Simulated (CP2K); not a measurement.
# The N K edge of methyl isocyanate in the gas phase

The N K edge of one free molecule of methyl isocyanate (C₂H₃NO), computed by linear-response time-dependent DFT in CP2K (PBE with 45 % exact exchange, aug-cc-pVDZ basis) at a relaxed geometry; the core level is corrected by the GW2X method. Each line is drawn as a Gaussian of 0.6 eV full width. The dashed line marks the ionisation threshold.

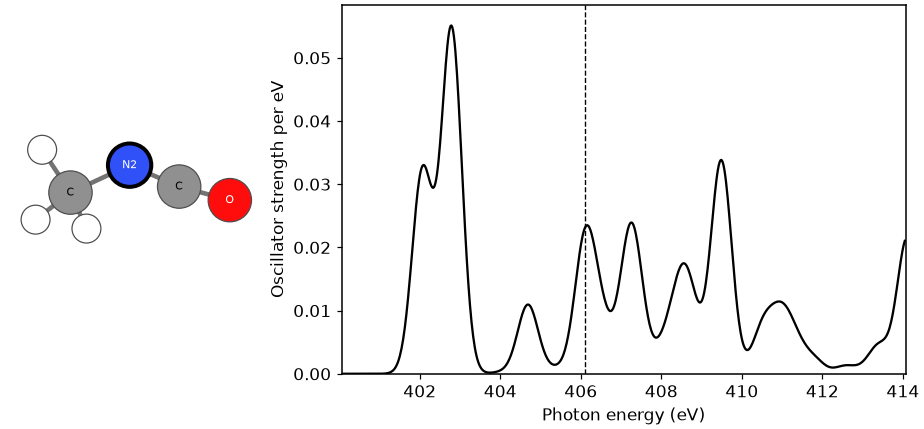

The first maximum lies at 402.1 eV, 4.0 eV below the threshold at 406.1 eV. Vibrations are left out, and the scale can be off by about 1 eV. Lines above the threshold stand for a continuum and depend on the basis set.

Cost of the run (CP2K, core-level spectrum, PBEh(45%), all-electron, C2H3NO, 7 atoms, basis aug-cc-pVDZ): 14 s of wall time on 2 threads of Intel Xeon Platinum 8559C (Emerald Rapids), shared host.
